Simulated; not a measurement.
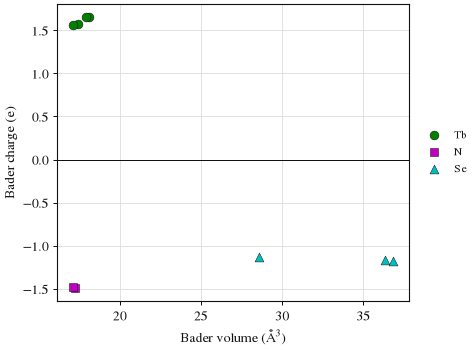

Bader charges of the atoms (positive: electrons lost), against the volumes of their basins.

System: Tb₄Se₃N₂, space group P1 (No. 1), 9 atoms in the cell, a distorted cell.

DFT with PBE, PAW plane waves, no spin polarisation, 5×3×3 k mesh, 420 eV cutoff, Fermi-Dirac smearing of 0.1 eV.

Q: Which way does charge flow, and how much?

A: The Bader charges are Tb from +1.56 to +1.65 e, Se −1.16 e and N −1.48 e. Summed over the cell, Tb gives up most (6.4 e) and Se takes most (3.5 e).

Q: Which atoms take the most room?

A: Se has the largest basins, 33.9 Å³ on average, and N the smallest, 17.2 Å³.

The open f shell carries no moment in this run, so this isn't likely the ground state. The atoms aren't at rest in this cell (largest force 1.7 eV/Å), so the relaxed material can differ. Spin-orbit coupling is left out, which matters for Tb.

Cost: the run behind this (9 atoms in its input) took 3.5 min on one thread (processor not recorded). The program was a development build.
